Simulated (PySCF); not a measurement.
Geometry relaxation of C7H15GaO

- system: C7H15GaO, SMILES C=C[CH2][GaH2-][O+]1CCCC1
- method: PBE0-D3(BJ)/def2-SVP geometry optimisation, gas phase (PySCF 2.14.0)

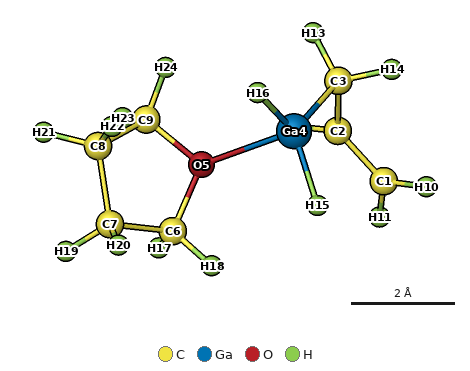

The starting structure (ball-and-stick view, seen at a tilt; atoms are numbered from 1 in the order of the input). Sticks mark near contacts. Bond lengths as drawn: C–C 1.35 to 1.55 Å, C–Ga 2.00 Å, C–H 1.05 to 1.12 Å, C–O 1.39 to 1.42 Å, Ga–H 1.56 to 1.61 Å and Ga–O 2.15 Å.

Input:
```
{"job": {"xc": "PBE0", "basis": "def2-SVP", "d3": "d3bj", "grid": 1, "shake": 0.01, "kind": "geom"}, "charge": 0, "multiplicity": 1}
C      3.477750    -0.615270     0.539040
C      2.706280    -0.459650    -0.555780
C      2.346880     0.847120    -1.188360
Ga     0.798450     1.510470    -0.102610
O     -0.485740    -0.209250    -0.174410
C     -1.188470    -0.762060     0.932500
C     -2.653950    -0.406550     0.723020
C     -2.706070     0.064460    -0.749010
C     -1.346490    -0.320950    -1.263800
H      3.908850     0.265240     1.018110
H      3.656770    -1.554940     0.981480
H      2.278990    -1.335680    -1.006050
H      2.131590     0.741310    -2.259140
H      3.186510     1.552980    -1.072520
H      0.879420     1.513470     1.459130
H     -0.277760     2.552780    -0.682400
H     -1.036780    -1.843660     0.921660
H     -0.763990    -0.347840     1.854180
H     -3.304390    -1.275670     0.902700
H     -2.993270     0.401950     1.399600
H     -3.543760    -0.410460    -1.312320
H     -2.830220     1.121470    -0.803650
H     -1.323940    -1.353320    -1.661370
H     -0.980950     0.343640    -2.072310
```

The first line tells a small driver script what to run in PySCF; the rest is the geometry in Å.

Launched with:
```bash
OMP_NUM_THREADS=1 python <driver script> task.json out
```

The program's output:
```
step   0  E = -2274.65252140  max force = 0.033667
step   1  E = -2274.65890249  max force = 0.003792
step   2  E = -2274.65933803  max force = 0.001302
step   3  E = -2274.65948561  max force = 0.002029
step   4  E = -2274.65961729  max force = 0.001849
step   5  E = -2274.65969896  max force = 0.001690
step   6  E = -2274.65980189  max force = 0.001358
step   7  E = -2274.65987369  max force = 0.000799
step   8  E = -2274.65990523  max force = 0.000598
step   9  E = -2274.65992632  max force = 0.000249
step  10  E = -2274.65995426  max force = 0.000558
step  11  E = -2274.66001863  max force = 0.001707
step  12  E = -2274.66026056  max force = 0.004063
step  13  E = -2274.65956925  max force = 0.005579
step  14  E = -2274.66034657  max force = 0.004742
step  15  E = -2274.66024316  max force = 0.003727
step  16  E = -2274.66080191  max force = 0.001226
step  17  E = -2274.66099601  max force = 0.000893
step  18  E = -2274.66101714  max force = 0.000734
step  19  E = -2274.66103755  max force = 0.000702
step  20  E = -2274.66105832  max force = 0.000634
step  21  E = -2274.66107672  max force = 0.000655
step  22  E = -2274.66109549  max force = 0.000975
step  23  E = -2274.66110905  max force = 0.000857
step  24  E = -2274.66114030  max force = 0.000811
step  25  E = -2274.66117496  max force = 0.000638
step  26  E = -2274.66119318  max force = 0.000665
step  27  E = -2274.66121390  max force = 0.000515
step  28  E = -2274.66122611  max force = 0.000494
step  29  E = -2274.66124164  max force = 0.000487
step  30  E = -2274.66126478  max force = 0.000620
step  31  E = -2274.66130115  max force = 0.000729
step  32  E = -2274.66134808  max force = 0.000939
step  33  E = -2274.66138923  max force = 0.000655
step  34  E = -2274.66141683  max force = 0.000533
step  35  E = -2274.66140673  max force = 0.000587
step  36  E = -2274.66139351  max force = 0.001145
step  37  E = -2274.66140154  max force = 0.000893
step  38  E = -2274.66140854  max force = 0.000300
step  39  E = -2274.66141009  max force = 0.000173
step  40  E = -2274.66141000  max force = 0.000108
step  41  E = -2274.66140970  max force = 0.000085
optimisation converged
```

Trajectory as extended XYZ (Å, eV, eV/Å), 4 of the 42 frames kept, from step=0 to step=41:
```
24
Properties=species:S:1:pos:R:3:forces:R:3 step=0 energy=-61896.44782
C     3.4777   -0.6153    0.5390   -0.6890   1.4233  -1.1245
C     2.7063   -0.4597   -0.5558    0.7739   0.6378   0.5396
C     2.3469    0.8471   -1.1884    0.1553  -0.3992   0.4997
Ga    0.7984    1.5105   -0.1026   -0.4033   0.3831  -0.1812
O    -0.4857   -0.2092   -0.1744    0.4561   0.1085   0.5062
C    -1.1885   -0.7621    0.9325    0.1046   0.2020   0.5117
C    -2.6540   -0.4066    0.7230   -0.4428   0.3685  -0.0521
C    -2.7061    0.0645   -0.7490   -0.7354  -1.4331   0.1985
C    -1.3465   -0.3210   -1.2638   -0.0535   0.0819  -1.7312
H     3.9089    0.2652    1.0181    0.1326   0.0555   0.1326
H     3.6568   -1.5549    0.9815    0.2712  -1.3817   0.5664
H     2.2790   -1.3357   -1.0061   -0.4045  -0.7541  -0.3133
H     2.1316    0.7413   -2.2591   -0.1082   0.0549  -0.0563
H     3.1865    1.5530   -1.0725   -0.1468   0.1428  -0.0138
H     0.8794    1.5135    1.4591    0.2282  -0.0433   0.2494
H    -0.2778    2.5528   -0.6824    0.1231  -0.1458  -0.1238
H    -1.0368   -1.8437    0.9217    0.1025  -0.3497   0.0230
H    -0.7640   -0.3478    1.8542    0.1501   0.0020  -0.0244
H    -3.3044   -1.2757    0.9027    0.0473   0.0212   0.0004
H    -2.9933    0.4019    1.3996    0.1536  -0.2283  -0.1251
H    -3.5438   -0.4105   -1.3123    0.4747   0.2277   0.1835
H    -2.8302    1.1215   -0.8036   -0.1412   1.2364  -0.0371
H    -1.3239   -1.3533   -1.6614   -0.0011  -0.0545   0.1260
H    -0.9809    0.3436   -2.0723   -0.0476  -0.1558   0.2457
24
Properties=species:S:1:pos:R:3:forces:R:3 step=14 energy=-61896.66075
C     3.0242   -0.9861    0.8426    0.0387   0.1002  -0.1403
C     2.4562   -0.6495   -0.3237    0.0062   0.0345   0.0711
C     2.5201    0.6608   -1.0171    0.1937  -0.0671  -0.2439
Ga    0.8448    1.6946   -0.6665   -0.1196   0.0463   0.1446
O    -0.5150    0.0427   -0.5806    0.1124   0.0781  -0.1498
C    -0.7817   -0.6794    0.6188   -0.0456   0.0159   0.1648
C    -2.2775   -0.4656    0.9016    0.0354   0.0100   0.0171
C    -2.8168    0.1823   -0.3863   -0.0192  -0.0264  -0.0629
C    -1.6856   -0.0284   -1.3834   -0.1771  -0.0181   0.0538
H     3.6642   -0.2806    1.3822    0.0050  -0.0327   0.0499
H     2.8853   -1.9805    1.2705   -0.0040  -0.0261   0.0719
H     1.8179   -1.3990   -0.8087    0.0257  -0.0564  -0.0497
H     2.6431    0.5156   -2.1044   -0.1205  -0.0022   0.0195
H     3.3853    1.2634   -0.6926   -0.0685  -0.0068   0.1604
H     0.6368    2.1780    0.8299    0.0181  -0.0134   0.0158
H     0.0832    2.4903   -1.8074    0.0489  -0.0577  -0.0514
H    -0.5387   -1.7416    0.4482   -0.0061   0.0067  -0.0001
H    -0.1102   -0.2902    1.3948    0.0024  -0.0125  -0.0203
H    -2.7735   -1.4210    1.1246    0.0046  -0.0072  -0.0168
H    -2.4283    0.1909    1.7695   -0.0040  -0.0022  -0.0062
H    -3.7665   -0.2518   -0.7299    0.0253  -0.0288   0.0030
H    -2.9812    1.2589   -0.2420    0.0135   0.0487   0.0254
H    -1.7357   -1.0289   -1.8514    0.0154   0.0359  -0.0347
H    -1.6114    0.7414   -2.1613    0.0190  -0.0189  -0.0214
24
Properties=species:S:1:pos:R:3:forces:R:3 step=27 energy=-61896.68436
C     3.0302   -0.9667    0.9186   -0.0006  -0.0025   0.0108
C     2.5427   -0.6901   -0.2989    0.0141   0.0033  -0.0076
C     2.5365    0.6265   -0.9806   -0.0265  -0.0151   0.0146
Ga    0.7710    1.5559   -0.7611   -0.0085  -0.0078   0.0042
O    -0.5547   -0.1167   -0.7620    0.0003   0.0036  -0.0097
C    -0.7776   -0.7985    0.4797    0.0028   0.0060   0.0009
C    -2.1808   -0.3788    0.9396   -0.0048  -0.0023  -0.0047
C    -2.7677    0.3725   -0.2692    0.0036   0.0010   0.0073
C    -1.8267   -0.0042   -1.4006    0.0064  -0.0055   0.0000
H     3.5259   -0.2007    1.5244    0.0003   0.0004  -0.0047
H     2.9568   -1.9695    1.3477   -0.0017  -0.0011  -0.0044
H     2.0580   -1.5088   -0.8492   -0.0022   0.0009   0.0006
H     2.7377    0.5202   -2.0580    0.0088   0.0002  -0.0012
H     3.2962    1.3005   -0.5512    0.0038   0.0063  -0.0101
H     0.4322    2.0591    0.7052    0.0007   0.0010  -0.0012
H     0.1096    2.2866   -2.0021    0.0068   0.0061   0.0001
H    -0.7118   -1.8823    0.2888    0.0014   0.0000  -0.0026
H     0.0351   -0.5162    1.1602    0.0004  -0.0044   0.0009
H    -2.7810   -1.2618    1.2020   -0.0013   0.0029   0.0069
H    -2.1368    0.2667    1.8270    0.0044   0.0038  -0.0022
H    -3.8111    0.1024   -0.4832   -0.0003  -0.0018  -0.0011
H    -2.7258    1.4596   -0.1057   -0.0084  -0.0002   0.0000
H    -2.0825   -0.9827   -1.8451   -0.0016   0.0019  -0.0005
H    -1.7363    0.7434   -2.1985    0.0019   0.0034   0.0036
24
Properties=species:S:1:pos:R:3:forces:R:3 step=41 energy=-61896.68968
C     3.1067   -1.0132    0.7675    0.0015  -0.0006  -0.0019
C     2.5271   -0.7784   -0.4182   -0.0036  -0.0016  -0.0036
C     2.4700    0.5107   -1.1477    0.0041   0.0006  -0.0016
Ga    0.7612    1.4983   -0.7919   -0.0016  -0.0020  -0.0029
O    -0.6260   -0.1218   -0.7933    0.0032   0.0026   0.0038
C    -0.7832   -0.8441    0.4339    0.0001  -0.0007   0.0013
C    -2.0342   -0.2557    1.0905   -0.0004  -0.0017   0.0006
C    -2.7659    0.4596   -0.0638   -0.0006   0.0006  -0.0005
C    -1.9456    0.0928   -1.2949   -0.0010  -0.0002  -0.0001
H     3.6493   -0.2284    1.3049    0.0002   0.0001  -0.0004
H     3.0644   -2.0000    1.2359    0.0004   0.0007   0.0002
H     1.9995   -1.6146   -0.8985   -0.0014   0.0001   0.0008
H     2.5584    0.3586   -2.2348    0.0003   0.0027  -0.0008
H     3.2819    1.1870   -0.8309   -0.0010  -0.0026   0.0044
H     0.5197    1.9477    0.7107    0.0019   0.0038  -0.0013
H     0.0775    2.3158   -1.9643   -0.0027  -0.0023  -0.0010
H    -0.9112   -1.9109    0.1834   -0.0014   0.0013  -0.0016
H     0.1435   -0.7272    1.0098    0.0003  -0.0012   0.0009
H    -2.6445   -1.0452    1.5510    0.0007   0.0018   0.0040
H    -1.7598    0.4572    1.8796    0.0019   0.0027  -0.0020
H    -3.8156    0.1510   -0.1668    0.0005  -0.0021  -0.0001
H    -2.7513    1.5486    0.0862   -0.0011  -0.0004   0.0011
H    -2.2945   -0.8463   -1.7590   -0.0002  -0.0006   0.0011
H    -1.8884    0.8751   -2.0619   -0.0001  -0.0012  -0.0004
```

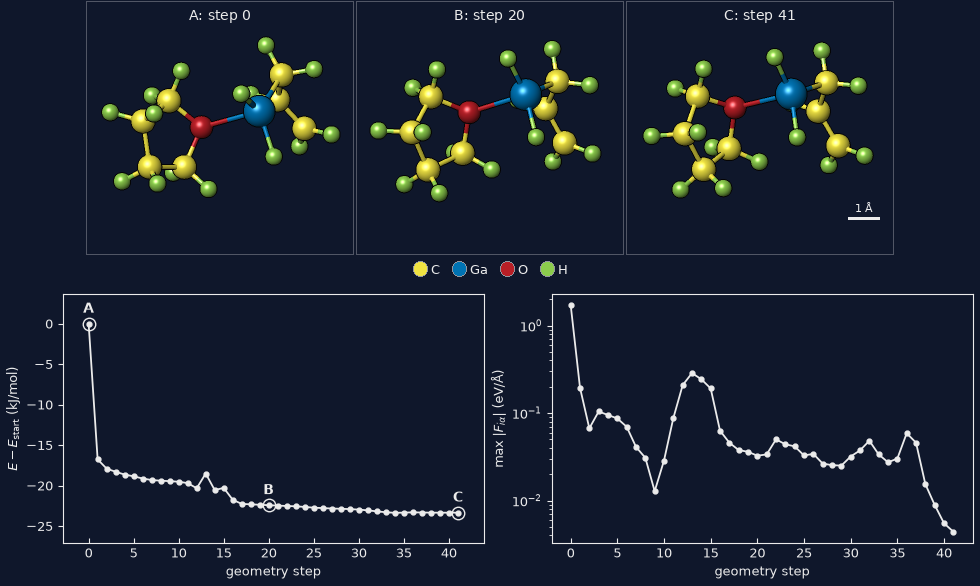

Frames of the relaxation (ball-and-stick view, seen at a tilt) above the curves, on which the letters mark them (steps are counted from 0).

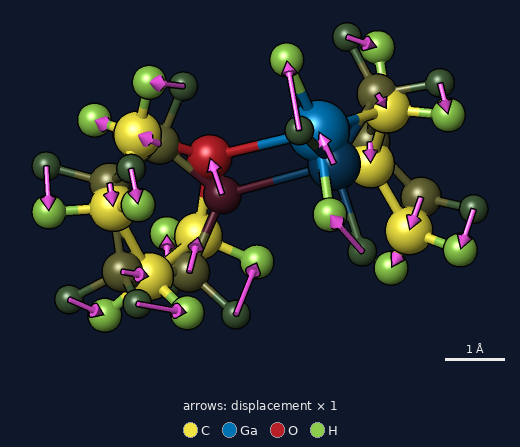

Start (faint) and end (solid) with the displacements as pink arrows, at true length (ball-and-stick view, seen at a tilt). The two geometries are laid on each other by the best rigid fit. The atom that moves furthest after the best rigid fit is H16 (1.29 Å). By element the largest moves are H 1.29 Å, C 0.76 Å, O 0.68 Å, Ga 0.63 Å. Among the contacts that change: C1–H11 1.054 → 1.093 Å, O5–C9 1.393 → 1.428 Å, C2–H12 1.074 → 1.099 Å, Ga4–H15 1.564 → 1.587 Å. Among the angles that change: Ga4–O5–C6 125.5° → 117.0°, C2–C3–Ga4 104.2° → 111.9°, H15–Ga4–H16 113.2° → 119.3°. Over 41 geometry steps the energy falls by 23.3 kJ/mol. The largest force component goes from 1.7 to 0.0044 eV/Å. (Atoms are counted from 1 in the order of the input.)

Key numbers:

| quantity | value |
| --- | --- |
| outcome | converged |
| total energy | −2274.661410 hartree |
| dipole moment | 4.33 D |
| point group | C1 |
| hardware | 1 CPU thread, shared host |
| wall time | 14 min |
| peak memory | 1 GiB |

Hardware used: one thread of Intel Xeon Platinum 8488C. The machine was shared with other jobs.
